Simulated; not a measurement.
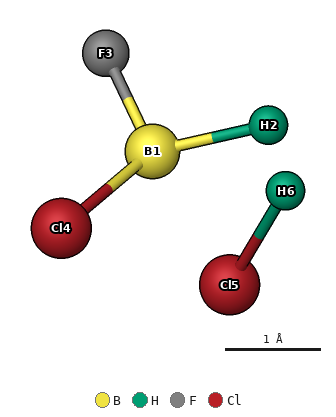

Fig. 1: The structure as given in the input (ball-and-stick view, seen at a tilt; atoms are numbered from 1 in the order of the input). Bond lengths as drawn: B–Cl 1.78 Å, B–F 1.34 Å, B–H 1.34 Å and Cl–H 1.60 Å.

## BH₂Cl₂F: molecular dynamics (part 1 of 4)

The run: molecular dynamics of BH₂Cl₂F. Method and program: RKS BLYP/def2-SVP.

It belongs to a series of runs on one base structure; here: dynamics from the highest image of the converged band. Figures and captions count atoms from 1; the log counts them from 0 in places.

## The input
```yaml
crystal:
  periodic: [false, false, false]
  atoms:
    - { symbol: B, position_ang: [-0.063733, -0.231476, 0.065058] }
    - { symbol: H, position_ang: [-0.100718, 0.20761, 1.32662] }
    - { symbol: F, position_ang: [1.147431, -0.044842, -0.467737] }
    - { symbol: Cl, position_ang: [-1.541417, 0.271507, -0.791953] }
    - { symbol: Cl, position_ang: [-0.182034, -2.269828, 0.730008] }
    - { symbol: H, position_ang: [-0.122127, -0.83277, 1.427705] }
basis:
  gaussian: { orbitals: def2-SVP }
hamiltonian:
  xc: blyp
md:
  timestep: 0.5
  n_steps: 200
  ensemble: nve
  temperature: 300.0
  initial_velocities: maxwell_boltzmann
  seed: 8265
```

Command:
```bash
dft run input.yaml --threads 1 --pin off --max-ram 2048MiB --backend cpu --events-out ev --progress --plain --runs-dir out
```

## What the program printed
```
Engine: dft, aarch64-unknown-linux-gnu
Functional definition: BLYP
  parameter beta = 0.0042
  parameter a = 0.04918
  parameter b = 0.132
  parameter c = 0.2533
  parameter d = 0.349
  exchange = b88_x(beta = beta)
  correlation = lyp_c(a = a, b = b, c = c, d = d)
808 factors; their error is unknown
mean field evaluation 1: about -28459.7290 eV, gradient 2.9e1 eV
mean field evaluation 2: about -28455.7334 eV, gradient 5.8e1 eV
mean field evaluation 4: about -28461.1879 eV, gradient 1.3e0 eV
mean field evaluation 8: about -28461.1907 eV, gradient 5.3e-2 eV
mean field evaluation 16: about -28461.1486 eV, gradient 1.4e-5 eV
mean field -28461.14856210 eV, -1045.9279179977 hartree, gradient 1.4e-5 eV, S^2 0.000000; 0 other end points of the search recorded, 0 dependent functions left out
the calculation of the forces begins
reference -28461.14882291 eV, -1045.9279275823 hartree; 25, 25 occupied and 49, 49 virtual orbitals, 808 factors
md step     0: t =     0.00 fs  T =   300.0 K  F+E_penalty+E_count = -28461.14856210 eV  E_kin = 0.155112 eV  conserved = -28460.99345010 eV  (26 SCF iters)
these checks for a lower state are left out or cut short: starts, cluster_reference, orbital_swaps, neighbouring_geometries, increment
808 factors; their error is unknown
mean field -28461.14674325 eV, -1045.9278511563 hartree, gradient 9.0e-6 eV, S^2 0.000000; 0 other end points of the search recorded, 0 dependent functions left out
the calculation of the forces begins
reference -28461.14700444 eV, -1045.9278607549 hartree; 25, 25 occupied and 49, 49 virtual orbitals, 808 factors
md step     1: t =     0.50 fs  T =   296.5 K  F+E_penalty+E_count = -28461.14674325 eV  E_kin = 0.153310 eV  conserved = -28460.99343284 eV  (31 SCF iters)
[... from here on the SCF iterations and repeated set-up lines of each step are left out, up to the last step ...]
md step     2: t =     1.00 fs  T =   286.4 K  F+E_penalty+E_count = -28461.14147813 eV  E_kin = 0.148076 eV  conserved = -28460.99340246 eV  (30 SCF iters)
md step     3: t =     1.50 fs  T =   270.5 K  F+E_penalty+E_count = -28461.13321227 eV  E_kin = 0.139850 eV  conserved = -28460.99336276 eV  (30 SCF iters)
md step     4: t =     2.00 fs  T =   249.9 K  F+E_penalty+E_count = -28461.12254560 eV  E_kin = 0.129228 eV  conserved = -28460.99331744 eV  (31 SCF iters)
md step     5: t =     2.50 fs  T =   226.1 K  F+E_penalty+E_count = -28461.11017325 eV  E_kin = 0.116903 eV  conserved = -28460.99326980 eV  (30 SCF iters)
md step     6: t =     3.00 fs  T =   200.4 K  F+E_penalty+E_count = -28461.09682981 eV  E_kin = 0.103606 eV  conserved = -28460.99322351 eV  (31 SCF iters)
md step     7: t =     3.50 fs  T =   174.2 K  F+E_penalty+E_count = -28461.08323744 eV  E_kin = 0.090057 eV  conserved = -28460.99318073 eV  (30 SCF iters)
md step     8: t =     4.00 fs  T =   148.8 K  F+E_penalty+E_count = -28461.07006569 eV  E_kin = 0.076922 eV  conserved = -28460.99314345 eV  (30 SCF iters)
md step     9: t =     4.50 fs  T =   125.3 K  F+E_penalty+E_count = -28461.05789936 eV  E_kin = 0.064786 eV  conserved = -28460.99311322 eV  (31 SCF iters)
md step    10: t =     5.00 fs  T =   104.7 K  F+E_penalty+E_count = -28461.04721569 eV  E_kin = 0.054125 eV  conserved = -28460.99309065 eV  (30 SCF iters)
md step    11: t =     5.50 fs  T =    87.6 K  F+E_penalty+E_count = -28461.03837194 eV  E_kin = 0.045296 eV  conserved = -28460.99307596 eV  (31 SCF iters)
md step    12: t =     6.00 fs  T =    74.5 K  F+E_penalty+E_count = -28461.03160123 eV  E_kin = 0.038532 eV  conserved = -28460.99306887 eV  (31 SCF iters)
md step    13: t =     6.50 fs  T =    65.7 K  F+E_penalty+E_count = -28461.02701668 eV  E_kin = 0.033948 eV  conserved = -28460.99306865 eV  (31 SCF iters)
md step    14: t =     7.00 fs  T =    61.0 K  F+E_penalty+E_count = -28461.02462299 eV  E_kin = 0.031549 eV  conserved = -28460.99307418 eV  (22 SCF iters)
md step    15: t =     7.50 fs  T =    60.4 K  F+E_penalty+E_count = -28461.02433432 eV  E_kin = 0.031250 eV  conserved = -28460.99308407 eV  (30 SCF iters)
md step    16: t =     8.00 fs  T =    63.6 K  F+E_penalty+E_count = -28461.02599661 eV  E_kin = 0.032900 eV  conserved = -28460.99309693 eV  (32 SCF iters)
md step    17: t =     8.50 fs  T =    70.2 K  F+E_penalty+E_count = -28461.02941104 eV  E_kin = 0.036300 eV  conserved = -28460.99311108 eV  (26 SCF iters)
md step    18: t =     9.00 fs  T =    79.7 K  F+E_penalty+E_count = -28461.03435721 eV  E_kin = 0.041232 eV  conserved = -28460.99312556 eV  (29 SCF iters)
md step    19: t =     9.50 fs  T =    91.8 K  F+E_penalty+E_count = -28461.04060989 eV  E_kin = 0.047470 eV  conserved = -28460.99313979 eV  (30 SCF iters)
md step    20: t =    10.00 fs  T =   106.0 K  F+E_penalty+E_count = -28461.04794788 eV  E_kin = 0.054794 eV  conserved = -28460.99315388 eV  (30 SCF iters)
md step    21: t =    10.50 fs  T =   121.8 K  F+E_penalty+E_count = -28461.05615246 eV  E_kin = 0.062984 eV  conserved = -28460.99316857 eV  (30 SCF iters)
md step    22: t =    11.00 fs  T =   138.9 K  F+E_penalty+E_count = -28461.06499591 eV  E_kin = 0.071811 eV  conserved = -28460.99318502 eV  (30 SCF iters)
md step    23: t =    11.50 fs  T =   156.7 K  F+E_penalty+E_count = -28461.07422370 eV  E_kin = 0.081019 eV  conserved = -28460.99320439 eV  (29 SCF iters)
md step    24: t =    12.00 fs  T =   174.7 K  F+E_penalty+E_count = -28461.08353615 eV  E_kin = 0.090308 eV  conserved = -28460.99322770 eV  (28 SCF iters)
md step    25: t =    12.50 fs  T =   192.1 K  F+E_penalty+E_count = -28461.09257537 eV  E_kin = 0.099320 eV  conserved = -28460.99325507 eV  (28 SCF iters)
md step    26: t =    13.00 fs  T =   208.2 K  F+E_penalty+E_count = -28461.10092392 eV  E_kin = 0.107639 eV  conserved = -28460.99328510 eV  (28 SCF iters)
md step    27: t =    13.50 fs  T =   222.0 K  F+E_penalty+E_count = -28461.10812015 eV  E_kin = 0.114804 eV  conserved = -28460.99331621 eV  (30 SCF iters)
md step    28: t =    14.00 fs  T =   232.7 K  F+E_penalty+E_count = -28461.11368626 eV  E_kin = 0.120340 eV  conserved = -28460.99334579 eV  (31 SCF iters)
md step    29: t =    14.50 fs  T =   239.4 K  F+E_penalty+E_count = -28461.11716947 eV  E_kin = 0.123799 eV  conserved = -28460.99337082 eV  (31 SCF iters)
md step    30: t =    15.00 fs  T =   241.4 K  F+E_penalty+E_count = -28461.11818958 eV  E_kin = 0.124801 eV  conserved = -28460.99338815 eV  (30 SCF iters)
md step    31: t =    15.50 fs  T =   238.1 K  F+E_penalty+E_count = -28461.11648750 eV  E_kin = 0.123092 eV  conserved = -28460.99339532 eV  (31 SCF iters)
md step    32: t =    16.00 fs  T =   229.3 K  F+E_penalty+E_count = -28461.11196678 eV  E_kin = 0.118577 eV  conserved = -28460.99338997 eV  (30 SCF iters)
md step    33: t =    16.50 fs  T =   215.4 K  F+E_penalty+E_count = -28461.10472548 eV  E_kin = 0.111354 eV  conserved = -28460.99337141 eV  (31 SCF iters)
md step    34: t =    17.00 fs  T =   196.8 K  F+E_penalty+E_count = -28461.09506942 eV  E_kin = 0.101729 eV  conserved = -28460.99334008 eV  (30 SCF iters)
md step    35: t =    17.50 fs  T =   174.5 K  F+E_penalty+E_count = -28461.08350591 eV  E_kin = 0.090208 eV  conserved = -28460.99329759 eV  (26 SCF iters)
md step    36: t =    18.00 fs  T =   149.8 K  F+E_penalty+E_count = -28461.07071627 eV  E_kin = 0.077469 eV  conserved = -28460.99324704 eV  (32 SCF iters)
md step    37: t =    18.50 fs  T =   124.4 K  F+E_penalty+E_count = -28461.05750753 eV  E_kin = 0.064315 eV  conserved = -28460.99319220 eV  (31 SCF iters)
md step    38: t =    19.00 fs  T =    99.8 K  F+E_penalty+E_count = -28461.04474991 eV  E_kin = 0.051612 eV  conserved = -28460.99313806 eV  (31 SCF iters)
md step    39: t =    19.50 fs  T =    77.8 K  F+E_penalty+E_count = -28461.03330327 eV  E_kin = 0.040214 eV  conserved = -28460.99308921 eV  (32 SCF iters)
md step    40: t =    20.00 fs  T =    59.8 K  F+E_penalty+E_count = -28461.02394413 eV  E_kin = 0.030894 eV  conserved = -28460.99304990 eV  (31 SCF iters)
md step    41: t =    20.50 fs  T =    47.0 K  F+E_penalty+E_count = -28461.01729872 eV  E_kin = 0.024275 eV  conserved = -28460.99302324 eV  (31 SCF iters)
md step    42: t =    21.00 fs  T =    40.2 K  F+E_penalty+E_count = -28461.01379107 eV  E_kin = 0.020780 eV  conserved = -28460.99301140 eV  (22 SCF iters)
md step    43: t =    21.50 fs  T =    39.8 K  F+E_penalty+E_count = -28461.01361000 eV  E_kin = 0.020595 eV  conserved = -28460.99301496 eV  (22 SCF iters)
md step    44: t =    22.00 fs  T =    45.8 K  F+E_penalty+E_count = -28461.01669990 eV  E_kin = 0.023667 eV  conserved = -28460.99303299 eV  (22 SCF iters)
md step    45: t =    22.50 fs  T =    57.5 K  F+E_penalty+E_count = -28461.02277515 eV  E_kin = 0.029712 eV  conserved = -28460.99306320 eV  (32 SCF iters)
md step    46: t =    23.00 fs  T =    74.0 K  F+E_penalty+E_count = -28461.03135629 eV  E_kin = 0.038254 eV  conserved = -28460.99310222 eV  (32 SCF iters)
md step    47: t =    23.50 fs  T =    94.1 K  F+E_penalty+E_count = -28461.04182302 eV  E_kin = 0.048677 eV  conserved = -28460.99314605 eV  (31 SCF iters)
md step    48: t =    24.00 fs  T =   116.6 K  F+E_penalty+E_count = -28461.05347717 eV  E_kin = 0.060287 eV  conserved = -28460.99319056 eV  (31 SCF iters)
md step    49: t =    24.50 fs  T =   140.0 K  F+E_penalty+E_count = -28461.06560757 eV  E_kin = 0.072375 eV  conserved = -28460.99323211 eV  (31 SCF iters)
md step    50: t =    25.00 fs  T =   163.0 K  F+E_penalty+E_count = -28461.07754813 eV  E_kin = 0.084280 eV  conserved = -28460.99326765 eV  (31 SCF iters)
md step    51: t =    25.50 fs  T =   184.6 K  F+E_penalty+E_count = -28461.08872355 eV  E_kin = 0.095428 eV  conserved = -28460.99329582 eV  (31 SCF iters)
md step    52: t =    26.00 fs  T =   203.8 K  F+E_penalty+E_count = -28461.09867620 eV  E_kin = 0.105360 eV  conserved = -28460.99331628 eV  (30 SCF iters)
md step    53: t =    26.50 fs  T =   220.0 K  F+E_penalty+E_count = -28461.10707468 eV  E_kin = 0.113746 eV  conserved = -28460.99332894 eV  (27 SCF iters)
md step    54: t =    27.00 fs  T =   232.8 K  F+E_penalty+E_count = -28461.11370980 eV  E_kin = 0.120375 eV  conserved = -28460.99333502 eV  (30 SCF iters)
md step    55: t =    27.50 fs  T =   242.0 K  F+E_penalty+E_count = -28461.11847916 eV  E_kin = 0.125144 eV  conserved = -28460.99333560 eV  (30 SCF iters)
md step    56: t =    28.00 fs  T =   247.6 K  F+E_penalty+E_count = -28461.12137133 eV  E_kin = 0.128040 eV  conserved = -28460.99333143 eV  (30 SCF iters)
md step    57: t =    28.50 fs  T =   249.8 K  F+E_penalty+E_count = -28461.12245419 eV  E_kin = 0.129131 eV  conserved = -28460.99332275 eV  (32 SCF iters)
md step    58: t =    29.00 fs  T =   248.6 K  F+E_penalty+E_count = -28461.12187035 eV  E_kin = 0.128561 eV  conserved = -28460.99330933 eV  (32 SCF iters)
md step    59: t =    29.50 fs  T =   244.8 K  F+E_penalty+E_count = -28461.11983956 eV  E_kin = 0.126549 eV  conserved = -28460.99329086 eV  (31 SCF iters)
md step    60: t =    30.00 fs  T =   238.7 K  F+E_penalty+E_count = -28461.11666375 eV  E_kin = 0.123397 eV  conserved = -28460.99326670 eV  (32 SCF iters)
md step    61: t =    30.50 fs  T =   231.1 K  F+E_penalty+E_count = -28461.11273266 eV  E_kin = 0.119495 eV  conserved = -28460.99323717 eV  (31 SCF iters)
md step    62: t =    31.00 fs  T =   223.0 K  F+E_penalty+E_count = -28461.10852304 eV  E_kin = 0.115320 eV  conserved = -28460.99320283 eV  (31 SCF iters)
md step    63: t =    31.50 fs  T =   215.5 K  F+E_penalty+E_count = -28461.10459204 eV  E_kin = 0.111428 eV  conserved = -28460.99316439 eV  (30 SCF iters)
md step    64: t =    32.00 fs  T =   209.7 K  F+E_penalty+E_count = -28461.10156421 eV  E_kin = 0.108441 eV  conserved = -28460.99312292 eV  (30 SCF iters)
md step    65: t =    32.50 fs  T =   207.0 K  F+E_penalty+E_count = -28461.10011222 eV  E_kin = 0.107032 eV  conserved = -28460.99308049 eV  (30 SCF iters)
md step    66: t =    33.00 fs  T =   208.7 K  F+E_penalty+E_count = -28461.10092989 eV  E_kin = 0.107891 eV  conserved = -28460.99303922 eV  (30 SCF iters)
md step    67: t =    33.50 fs  T =   216.0 K  F+E_penalty+E_count = -28461.10469886 eV  E_kin = 0.111697 eV  conserved = -28460.99300168 eV  (30 SCF iters)
md step    68: t =    34.00 fs  T =   230.3 K  F+E_penalty+E_count = -28461.11204601 eV  E_kin = 0.119074 eV  conserved = -28460.99297181 eV  (30 SCF iters)
md step    69: t =    34.50 fs  T =   252.5 K  F+E_penalty+E_count = -28461.12348688 eV  E_kin = 0.130532 eV  conserved = -28460.99295454 eV  (30 SCF iters)
md step    70: t =    35.00 fs  T =   283.1 K  F+E_penalty+E_count = -28461.13935442 eV  E_kin = 0.146399 eV  conserved = -28460.99295582 eV  (30 SCF iters)
md step    71: t =    35.50 fs  T =   322.5 K  F+E_penalty+E_count = -28461.15971382 eV  E_kin = 0.166731 eV  conserved = -28460.99298270 eV  (27 SCF iters)
md step    72: t =    36.00 fs  T =   369.8 K  F+E_penalty+E_count = -28461.18426767 eV  E_kin = 0.191226 eV  conserved = -28460.99304119 eV  (29 SCF iters)
md step    73: t =    36.50 fs  T =   423.8 K  F+E_penalty+E_count = -28461.21227199 eV  E_kin = 0.219136 eV  conserved = -28460.99313560 eV  (28 SCF iters)
md step    74: t =    37.00 fs  T =   482.0 K  F+E_penalty+E_count = -28461.24248872 eV  E_kin = 0.249224 eV  conserved = -28460.99326457 eV  (29 SCF iters)
md step    75: t =    37.50 fs  T =   541.2 K  F+E_penalty+E_count = -28461.27322212 eV  E_kin = 0.279804 eV  conserved = -28460.99341767 eV  (28 SCF iters)
md step    76: t =    38.00 fs  T =   597.5 K  F+E_penalty+E_count = -28461.30248994 eV  E_kin = 0.308917 eV  conserved = -28460.99357290 eV  (27 SCF iters)
md step    77: t =    38.50 fs  T =   647.3 K  F+E_penalty+E_count = -28461.32836274 eV  E_kin = 0.334666 eV  conserved = -28460.99369644 eV  (28 SCF iters)
md step    78: t =    39.00 fs  T =   688.0 K  F+E_penalty+E_count = -28461.34945529 eV  E_kin = 0.355704 eV  conserved = -28460.99375089 eV  (27 SCF iters)
md step    79: t =    39.50 fs  T =   719.0 K  F+E_penalty+E_count = -28461.36545327 eV  E_kin = 0.371743 eV  conserved = -28460.99371066 eV  (28 SCF iters)
md step    80: t =    40.00 fs  T =   742.5 K  F+E_penalty+E_count = -28461.37746168 eV  E_kin = 0.383886 eV  conserved = -28460.99357566 eV  (28 SCF iters)
md step    81: t =    40.50 fs  T =   763.1 K  F+E_penalty+E_count = -28461.38795417 eV  E_kin = 0.394573 eV  conserved = -28460.99338081 eV  (28 SCF iters)
md step    82: t =    41.00 fs  T =   787.2 K  F+E_penalty+E_count = -28461.40021134 eV  E_kin = 0.407023 eV  conserved = -28460.99318836 eV  (28 SCF iters)
md step    83: t =    41.50 fs  T =   820.6 K  F+E_penalty+E_count = -28461.41736836 eV  E_kin = 0.424302 eV  conserved = -28460.99306615 eV  (28 SCF iters)
md step    84: t =    42.00 fs  T =   867.1 K  F+E_penalty+E_count = -28461.44138932 eV  E_kin = 0.448326 eV  conserved = -28460.99306330 eV  (28 SCF iters)
md step    85: t =    42.50 fs  T =   926.7 K  F+E_penalty+E_count = -28461.47233361 eV  E_kin = 0.479141 eV  conserved = -28460.99319234 eV  (28 SCF iters)
md step    86: t =    43.00 fs  T =   995.6 K  F+E_penalty+E_count = -28461.50818534 eV  E_kin = 0.514763 eV  conserved = -28460.99342229 eV  (28 SCF iters)
md step    87: t =    43.50 fs  T =  1066.9 K  F+E_penalty+E_count = -28461.54534129 eV  E_kin = 0.551654 eV  conserved = -28460.99368752 eV  (28 SCF iters)
md step    88: t =    44.00 fs  T =  1132.8 K  F+E_penalty+E_count = -28461.57962639 eV  E_kin = 0.585717 eV  conserved = -28460.99390935 eV  (28 SCF iters)
md step    89: t =    44.50 fs  T =  1186.5 K  F+E_penalty+E_count = -28461.60750038 eV  E_kin = 0.613475 eV  conserved = -28460.99402565 eV  (27 SCF iters)
md step    90: t =    45.00 fs  T =  1224.3 K  F+E_penalty+E_count = -28461.62702638 eV  E_kin = 0.633017 eV  conserved = -28460.99400976 eV  (27 SCF iters)
md step    91: t =    45.50 fs  T =  1246.4 K  F+E_penalty+E_count = -28461.63830031 eV  E_kin = 0.644425 eV  conserved = -28460.99387503 eV  (25 SCF iters)
md step    92: t =    46.00 fs  T =  1256.4 K  F+E_penalty+E_count = -28461.64327925 eV  E_kin = 0.649617 eV  conserved = -28460.99366190 eV  (26 SCF iters)
md step    93: t =    46.50 fs  T =  1260.5 K  F+E_penalty+E_count = -28461.64517630 eV  E_kin = 0.651755 eV  conserved = -28460.99342175 eV  (27 SCF iters)
md step    94: t =    47.00 fs  T =  1265.8 K  F+E_penalty+E_count = -28461.64766750 eV  E_kin = 0.654464 eV  conserved = -28460.99320384 eV  (26 SCF iters)
md step    95: t =    47.50 fs  T =  1278.6 K  F+E_penalty+E_count = -28461.65412025 eV  E_kin = 0.661073 eV  conserved = -28460.99304679 eV  (27 SCF iters)
md step    96: t =    48.00 fs  T =  1303.6 K  F+E_penalty+E_count = -28461.66697080 eV  E_kin = 0.673994 eV  conserved = -28460.99297665 eV  (27 SCF iters)
md step    97: t =    48.50 fs  T =  1342.8 K  F+E_penalty+E_count = -28461.68730207 eV  E_kin = 0.694297 eV  conserved = -28460.99300550 eV  (26 SCF iters)
md step    98: t =    49.00 fs  T =  1395.5 K  F+E_penalty+E_count = -28461.71464509 eV  E_kin = 0.721515 eV  conserved = -28460.99313056 eV  (26 SCF iters)
md step    99: t =    49.50 fs  T =  1457.7 K  F+E_penalty+E_count = -28461.74702155 eV  E_kin = 0.753689 eV  conserved = -28460.99333267 eV  (27 SCF iters)
md step   100: t =    50.00 fs  T =  1523.4 K  F+E_penalty+E_count = -28461.78124876 eV  E_kin = 0.787673 eV  conserved = -28460.99357613 eV  (28 SCF iters)
md step   101: t =    50.50 fs  T =  1585.4 K  F+E_penalty+E_count = -28461.81351201 eV  E_kin = 0.819702 eV  conserved = -28460.99380970 eV  (27 SCF iters)
md step   102: t =    51.00 fs  T =  1636.6 K  F+E_penalty+E_count = -28461.84016426 eV  E_kin = 0.846187 eV  conserved = -28460.99397709 eV  (26 SCF iters)
md step   103: t =    51.50 fs  T =  1672.1 K  F+E_penalty+E_count = -28461.85859126 eV  E_kin = 0.864555 eV  conserved = -28460.99403644 eV  (26 SCF iters)
md step   104: t =    52.00 fs  T =  1690.1 K  F+E_penalty+E_count = -28461.86784783 eV  E_kin = 0.873865 eV  conserved = -28460.99398234 eV  (27 SCF iters)
md step   105: t =    52.50 fs  T =  1692.1 K  F+E_penalty+E_count = -28461.86875534 eV  E_kin = 0.874905 eV  conserved = -28460.99385080 eV  (26 SCF iters)
md step   106: t =    53.00 fs  T =  1682.0 K  F+E_penalty+E_count = -28461.86338490 eV  E_kin = 0.869685 eV  conserved = -28460.99369988 eV  (25 SCF iters)
md step   107: t =    53.50 fs  T =  1664.6 K  F+E_penalty+E_count = -28461.85421366 eV  E_kin = 0.860640 eV  conserved = -28460.99357364 eV  (25 SCF iters)
md step   108: t =    54.00 fs  T =  1643.9 K  F+E_penalty+E_count = -28461.84345122 eV  E_kin = 0.849968 eV  conserved = -28460.99348349 eV  (24 SCF iters)
```

The BLYP/def2-SVP dynamics run behind this (6 atoms in its input) took 5 min (wall time) on one thread of Arm Neoverse V2, with a peak memory of 0.12 GiB. The host was shared, so the time is rough. The program was a development build.
